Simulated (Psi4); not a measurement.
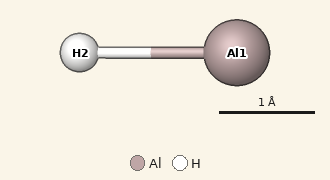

*The input geometry (ball-and-stick view, seen at a tilt; atoms are numbered from 1 in the order of the input). Sticks mark near contacts.*

## Run report: AlH, molecular dynamics (part 1 of 2)

- system: AlH, SMILES [AlH]
- method: PBE0/6-31G**, RKS (Psi4 1.11)

The geometry comes from this level: PBE0-D4/def2-TZVP.

### Input (alh_ase.py)
```python
import numpy as np
from ase.calculators.psi4 import Psi4
from ase import Atoms
from ase import units
from ase.md.velocitydistribution import MaxwellBoltzmannDistribution, Stationary
from ase.md.verlet import VelocityVerlet

a = Atoms(['Al', 'H'], positions=[
    [0.000000, 0.000000, -0.025640],
    [0.000000, 0.000000, 1.639110],
])
calc = Psi4(atoms=a, method='pbe0', basis='6-31G**', memory='1600MB', num_threads=1, charge=0, multiplicity=1, label='calc')
a.calc = calc

MaxwellBoltzmannDistribution(a, temperature_K=100.0, rng=np.random.default_rng(560))
Stationary(a)
dyn = VelocityVerlet(a, 0.25 * units.fs)
def show():
    ep, ek = a.get_potential_energy(), a.get_kinetic_energy()
    print(f'step {dyn.nsteps:3d}  Epot {ep:14.6f}  Ekin {ek:9.6f}  Etot {ep + ek:14.6f} eV  T {a.get_temperature():7.1f} K')
dyn.attach(show)
dyn.run(40)
```

Hardware: 1 thread of Intel Xeon (Granite Rapids), 16 GiB of memory available, shared host.

Launched with:
```bash
python alh_ase.py
```

### What the program printed
```
gradient() will perform analytic gradient computation.

   => Loading Basis Set <=

    Name: 6-31G**
    Role: ORBITAL
    Keyword: BASIS

         ---------------------------------------------------------
                                   SCF
                              RKS Reference
                        1 Threads,   1525 MiB Core
         ---------------------------------------------------------

  ==> Geometry <==

    Molecular point group: c1
    Full point group: C_inf_v

    Geometry (in Angstrom), charge = 0, multiplicity = 1:

       Center              X                  Y                   Z               Mass
    ------------   -----------------  -----------------  -----------------  -----------------
         AL          -0.000184739484     0.001399767458    -0.060714963869    26.981538530000
         H            0.004945854042    -0.037474639352     1.625463830116     1.007825032230

  Running in c1 symmetry.

  Rotational constants: A = ************  B =      6.09952  C =      6.09952 [cm^-1]
  Rotational constants: A = ************  B = 182858.99612  C = 182858.99612 [MHz]
  Nuclear repulsion =    4.078715985255513

  Charge       = 0
  Multiplicity = 1
  Electrons    = 14
  Nalpha       = 7
  Nbeta        = 7

  ==> Algorithm <==

  SCF Algorithm Type is DF.
  DIIS enabled.
  MOM disabled.
  Fractional occupation disabled.
  Guess Type is SAD.
  Energy threshold   = 1.00e-08
  Density threshold  = 1.00e-08
  Integral threshold = 1.00e-12

  ==> Primary Basis <==

  Basis Set: 6-31G**
    Blend: 6-31G**
    Number of shells: 11
    Number of basis functions: 24
    Number of Cartesian functions: 24
    Spherical Harmonics?: false
    Max angular momentum: 2

  ==> DFT Potential <==

   => LibXC <=

    Version 7.1.2

   => Composite Functional: PBE0 <=

    PBE0 Hyb-GGA Exchange-Correlation Functional

    Deriv               =              1
    GGA                 =           TRUE
    Meta                =          FALSE

    Exchange Hybrid     =           TRUE
    MP2 Hybrid          =          FALSE

   => Exchange Functionals <=

    0.7500   Perdew, Burke & Ernzerhof

   => Exact (HF) Exchange <=

    0.2500               HF

   => Correlation Functionals <=

    1.0000   Perdew, Burke & Ernzerhof

   => LibXC Density Thresholds  <==

    XC_HYB_GGA_XC_PBEH:  1.00E-15

   => Molecular Quadrature <=

    Radial Scheme          =       TREUTLER
    Pruning Scheme         =           NONE
    Nuclear Scheme         =       TREUTLER

    Blocking Scheme        =         OCTREE
    BS radius alpha        =              1
    Pruning alpha          =              1
    Radial Points          =             75
    Spherical Points       =            302
    Total Points           =          43458
    Total Blocks           =            389
    Max Points             =            253
    Max Functions          =             24
    Weights Tolerance      =       1.00E-15

   => Loading Basis Set <=

    Name: (6-31G** AUX)
    Role: JKFIT
    Keyword: DF_BASIS_SCF

  ==> Integral Setup <==

  DFHelper Memory: AOs need 0.001 GiB; user supplied 1.089 GiB.
  SCF_SUBTYPE=INCORE selected. In-core MEM_DF algorithm will be used.
  Using in-core AOs.

  ==> MemDFJK: Density-Fitted J/K Matrices <==

    J tasked:                   Yes
    K tasked:                   Yes
    wK tasked:                   No
    Memory [MiB]:              1115
    Algorithm:                 Core
    Schwarz Cutoff:           1E-12
    Mask sparsity (%):       0.0000
    Fitting Condition:        1E-10

   => Auxiliary Basis Set <=

  Basis Set: (6-31G** AUX)
    Blend: CC-PVDZ-JKFIT
    Number of shells: 45
    Number of basis functions: 155
    Number of Cartesian functions: 155
    Spherical Harmonics?: false
    Max angular momentum: 3

  Cached 100.0% of DFT collocation blocks in 0.029 [GiB].

  Minimum eigenvalue in the overlap matrix is 1.0712555182E-02.
  Reciprocal condition number of the overlap matrix is 2.7206317647E-03.
    Using symmetric orthogonalization.

  ==> Pre-Iterations <==

  SCF Guess: Superposition of Atomic Densities via on-the-fly atomic UHF (no occupation information).

   -------------------------
    Irrep   Nso     Nmo
   -------------------------
     A         24      24
   -------------------------
    Total      24      24
   -------------------------

  ==> Iterations <==

                           Total Energy        Delta E     RMS |[F,P]|

   @DF-RKS iter SAD:  -242.45700551864499   -2.42457e+02   0.00000e+00
   @DF-RKS iter   1:  -242.82859504377973   -3.71590e-01   4.58325e-03 DIIS/ADIIS
   @DF-RKS iter   2:  -242.83811240822303   -9.51736e-03   1.45986e-03 DIIS/ADIIS
   @DF-RKS iter   3:  -242.83944554632990   -1.33314e-03   2.27542e-04 DIIS/ADIIS
   @DF-RKS iter   4:  -242.83948264741036   -3.71011e-05   2.00516e-05 DIIS
   @DF-RKS iter   5:  -242.83948284229453   -1.94884e-07   1.99510e-06 DIIS
   @DF-RKS iter   6:  -242.83948284464606   -2.35153e-09   1.44935e-07 DIIS
   @DF-RKS iter   7:  -242.83948284466229   -1.62288e-11   1.81039e-08 DIIS
   @DF-RKS iter   8:  -242.83948284466251   -2.27374e-13   1.32821e-09 DIIS
  Energy and wave function converged.

  ==> Post-Iterations <==

   Electrons on quadrature grid:
      Ntotal   =   14.0000006910 ; deviation = 6.910e-07

    Orbital Energies [Eh]
    ---------------------

    Doubly Occupied:

       1A    -56.181658     2A     -4.195837     3A     -2.726746
       4A     -2.726746     5A     -2.719192     6A     -0.373287
       7A     -0.212439

    Virtual:

       8A     -0.065703     9A     -0.065703    10A      0.076796
      11A      0.128931    12A      0.202887    13A      0.202887
      14A      0.208451    15A      0.474664    16A      0.474664
      17A      0.477837    18A      0.477837    19A      0.600653
      20A      1.024579    21A      2.055053    22A      2.140935
      23A      2.140935    24A      2.592649

    Final Occupation by Irrep:
              A
    DOCC [     7 ]
    NA   [     7 ]
    NB   [     7 ]

  @DF-RKS Final Energy:  -242.83948284466251

   => Energetics <=

    Nuclear Repulsion Energy =              4.0787159852555135
    One-Electron Energy =                -345.4820704864938534
    Two-Electron Energy =                 112.7799121747433588
    DFT Exchange-Correlation Energy =     -14.2160405181674960
    Empirical Dispersion Energy =           0.0000000000000000
    VV10 Nonlocal Energy =                  0.0000000000000000
    Total Energy =                       -242.8394828446625127

Computation Completed

Properties will be evaluated at   0.000000,   0.000000,   0.000000 [a0]

Properties computed using the SCF density matrix

 Multipole Moments:

 ------------------------------------------------------------------------------------
     Multipole            Electronic (a.u.)      Nuclear  (a.u.)        Total (a.u.)
 ------------------------------------------------------------------------------------

 L = 1.  Multiply by 2.5417464519 to convert [e a0] to [Debye]
 Dipole X            :         -0.0045322            0.0048079            0.0002757
 Dipole Y            :          0.0343402           -0.0364295           -0.0020893
 Dipole Z            :         -1.4895086            1.5801310            0.0906224
 Magnitude           :                                                    0.0906469

 ------------------------------------------------------------------------------------

	total time  =          0 seconds =       0.00 minutes

         ------------------------------------------------------------
                                   SCF GRAD
         ------------------------------------------------------------

  ==> Geometry <==

    Molecular point group: c1
    Full point group: C_inf_v

    Geometry (in Angstrom), charge = 0, multiplicity = 1:

       Center              X                  Y                   Z               Mass
    ------------   -----------------  -----------------  -----------------  -----------------
         AL          -0.000184739484     0.001399767458    -0.060714963869    26.981538530000
         H            0.004945854042    -0.037474639352     1.625463830116     1.007825032230

  Nuclear repulsion =    4.078715985255513

  ==> Basis Set <==

  Basis Set: 6-31G**
    Blend: 6-31G**
    Number of shells: 11
    Number of basis functions: 24
    Number of Cartesian functions: 24
    Spherical Harmonics?: false
    Max angular momentum: 2

  ==> DFJKGrad: Density-Fitted SCF Gradients <==

    Gradient:                    1
    J tasked:                  Yes
    K tasked:                  Yes
    wK tasked:                  No
    Integrals threads:           1
    Memory [MiB]:             1144
    Schwarz Cutoff:          1E-12
    Fitting Condition:       1E-10

   => Auxiliary Basis Set <=

  Basis Set: (6-31G** AUX)
    Blend: CC-PVDZ-JKFIT
    Number of shells: 45
    Number of basis functions: 155
    Number of Cartesian functions: 155
    Spherical Harmonics?: false
    Max angular momentum: 3

  ==> DFT Potential <==

   => LibXC <=

    Version 7.1.2

   => Composite Functional: PBE0 <=

    PBE0 Hyb-GGA Exchange-Correlation Functional

    Deriv               =              1
    GGA                 =           TRUE
    Meta                =          FALSE

    Exchange Hybrid     =           TRUE
    MP2 Hybrid          =          FALSE

   => Exchange Functionals <=

    0.7500   Perdew, Burke & Ernzerhof

   => Exact (HF) Exchange <=

    0.2500               HF

   => Correlation Functionals <=

    1.0000   Perdew, Burke & Ernzerhof

   => LibXC Density Thresholds  <==

    XC_HYB_GGA_XC_PBEH:  1.00E-15

   => Molecular Quadrature <=

    Radial Scheme          =       TREUTLER
    Pruning Scheme         =           NONE
    Nuclear Scheme         =       TREUTLER

    Blocking Scheme        =         OCTREE
    BS radius alpha        =              1
    Pruning alpha          =              1
    Radial Points          =             75
    Spherical Points       =            302
    Total Points           =          43458
    Total Blocks           =            389
    Max Points             =            253
    Max Functions          =             24
    Weights Tolerance      =       1.00E-15

  -Total Gradient:
     Atom            X                  Y                   Z
    ------   -----------------  -----------------  -----------------
       1       -0.000008159828     0.000061826842    -0.002681741013
       2        0.000008160433    -0.000061831422     0.002681939666

	total time  =          0 seconds =       0.00 minutes
```

### Standard output
```
step   0  Epot   -6607.999646  Ekin  0.011475  Etot   -6607.988171 eV  T    44.4 K
step   1  Epot   -6607.999848  Ekin  0.011677  Etot   -6607.988171 eV  T    45.2 K
step   2  Epot   -6607.999918  Ekin  0.011747  Etot   -6607.988171 eV  T    45.4 K
step   3  Epot   -6607.999854  Ekin  0.011684  Etot   -6607.988170 eV  T    45.2 K
step   4  Epot   -6607.999661  Ekin  0.011491  Etot   -6607.988170 eV  T    44.4 K
step   5  Epot   -6607.999344  Ekin  0.011175  Etot   -6607.988169 eV  T    43.2 K
step   6  Epot   -6607.998913  Ekin  0.010745  Etot   -6607.988168 eV  T    41.6 K
step   7  Epot   -6607.998380  Ekin  0.010213  Etot   -6607.988167 eV  T    39.5 K
step   8  Epot   -6607.997757  Ekin  0.009591  Etot   -6607.988166 eV  T    37.1 K
step   9  Epot   -6607.997061  Ekin  0.008896  Etot   -6607.988165 eV  T    34.4 K
step  10  Epot   -6607.996307  Ekin  0.008144  Etot   -6607.988163 eV  T    31.5 K
step  11  Epot   -6607.995514  Ekin  0.007352  Etot   -6607.988162 eV  T    28.4 K
step  12  Epot   -6607.994700  Ekin  0.006539  Etot   -6607.988161 eV  T    25.3 K
step  13  Epot   -6607.993882  Ekin  0.005722  Etot   -6607.988159 eV  T    22.1 K
step  14  Epot   -6607.993078  Ekin  0.004920  Etot   -6607.988158 eV  T    19.0 K
step  15  Epot   -6607.992306  Ekin  0.004149  Etot   -6607.988157 eV  T    16.1 K
step  16  Epot   -6607.991583  Ekin  0.003427  Etot   -6607.988156 eV  T    13.3 K
step  17  Epot   -6607.990922  Ekin  0.002767  Etot   -6607.988155 eV  T    10.7 K
step  18  Epot   -6607.990339  Ekin  0.002185  Etot   -6607.988154 eV  T     8.5 K
step  19  Epot   -6607.989845  Ekin  0.001691  Etot   -6607.988153 eV  T     6.5 K
step  20  Epot   -6607.989449  Ekin  0.001297  Etot   -6607.988153 eV  T     5.0 K
step  21  Epot   -6607.989161  Ekin  0.001009  Etot   -6607.988152 eV  T     3.9 K
step  22  Epot   -6607.988986  Ekin  0.000833  Etot   -6607.988152 eV  T     3.2 K
step  23  Epot   -6607.988926  Ekin  0.000774  Etot   -6607.988152 eV  T     3.0 K
step  24  Epot   -6607.988985  Ekin  0.000833  Etot   -6607.988152 eV  T     3.2 K
step  25  Epot   -6607.989159  Ekin  0.001007  Etot   -6607.988152 eV  T     3.9 K
step  26  Epot   -6607.989447  Ekin  0.001294  Etot   -6607.988153 eV  T     5.0 K
step  27  Epot   -6607.989842  Ekin  0.001688  Etot   -6607.988153 eV  T     6.5 K
step  28  Epot   -6607.990335  Ekin  0.002181  Etot   -6607.988154 eV  T     8.4 K
step  29  Epot   -6607.990918  Ekin  0.002763  Etot   -6607.988155 eV  T    10.7 K
step  30  Epot   -6607.991578  Ekin  0.003422  Etot   -6607.988156 eV  T    13.2 K
```
